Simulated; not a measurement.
# ZnS: what the fields show

```
Zn S
1.0
     5.26171    0.00000    0.00000
     0.00000    0.00000   -5.26171
     0.00000    5.26171    0.00000
Zn S
4 4
Cartesian
  2.6309 0.0000 -2.6309
  0.0000 2.6309 -2.6309
  0.0000 0.0000 0.0000
  2.6309 2.6309 0.0000
  1.3154 1.3154 -3.9463
  3.9463 3.9463 -3.9463
  3.9463 1.3154 -1.3154
  1.3154 3.9463 -1.3154
```

Space group F-43m; a generated structure, not necessarily the stable one; changed on purpose from its base cell (volume × 0.92); computed pressure about 9 GPa in this cell.

Theory: DFT PBE, scalar-relativistic, plane waves, PAW.

The density is the valence pseudo-density of a PAW calculation; it isn't the true density close to the nuclei.

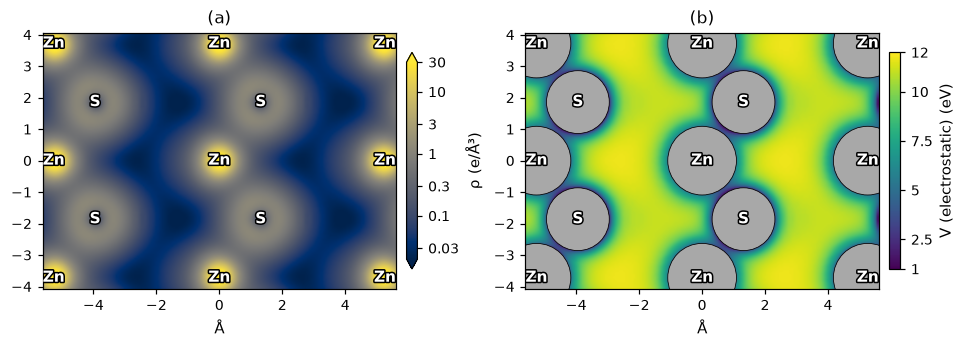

Figure 1. (a) valence electron density; (b) electrostatic potential (local pseudopotential plus Hartree) felt by an electron on the (101) plane of the conventional cell. Grey discs cover the atomic cores in the potential map.

Describe what can be read from this map.

The plane passes through Zn and S nuclei. Zn–S (2.28 Å): ρ is about 0.57 e/Å³ halfway. Between the atoms the lowest density in this plane is 0.02 e/Å³. Outside the cores the potential energy rises away from the atoms and is highest about 2.3 Å from the nearest atoms; its zero is arbitrary.

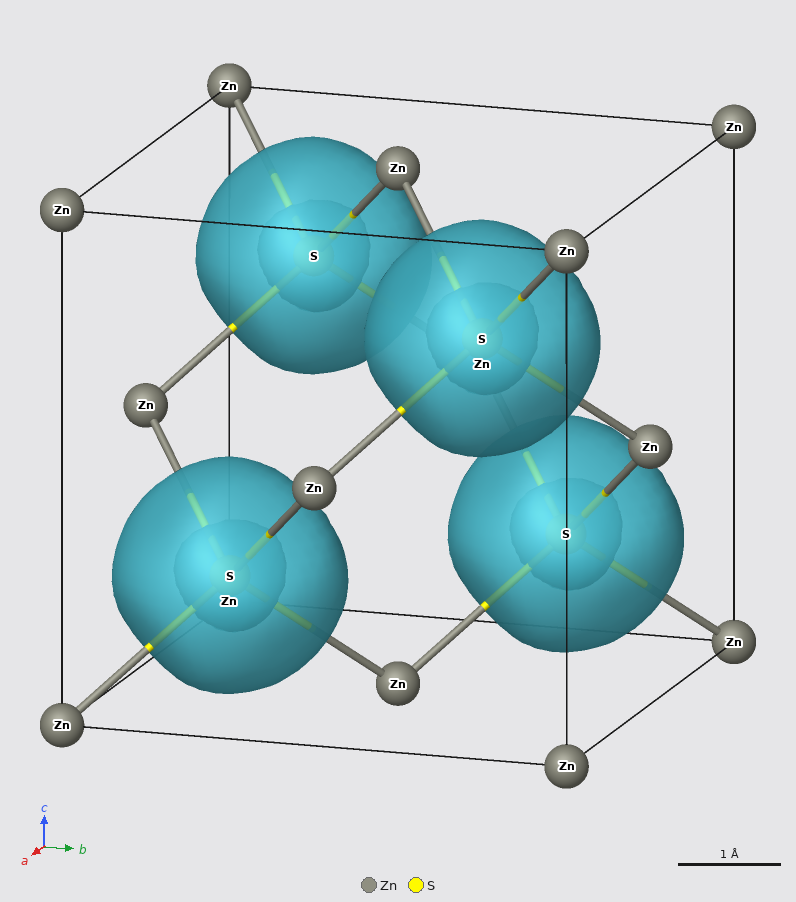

Figure 2. Isosurface of the ELF at 0.7 (cyan), seen slightly off an axis. Core shells and regions of very low density are left out. Sticks mark near contacts.

What do the ELF domains correspond to?

The surface consists of four regions wrapped around S (the valence shell of each), counted in one cell of 8 atoms. Regions shared between cells count once. Along the contacts the grid gives the following. Zn–S (2.28 Å): the ELF peaks at about 0.90 in the valence shell of S, 0.8 Å from its nucleus, and is about 0.55 at the midpoint.

Does the calculation make it a metal, or give it a gap?

It is gapped, with a Kohn–Sham gap of 2.5 eV on the k-point mesh (the band edges may lie off the mesh, which would make the gap smaller).

The PBE single point behind this (2 atoms in its input) took 6.4 s on one thread of Arm Neoverse V1, with a peak memory of 0.34 GiB. The command was `dft run input.yaml --threads 1 --pin off --max-ram 4096MiB --backend cpu --events-out ev --progress --plain --runs-dir out`. The host was shared with other jobs. The program was a development build.
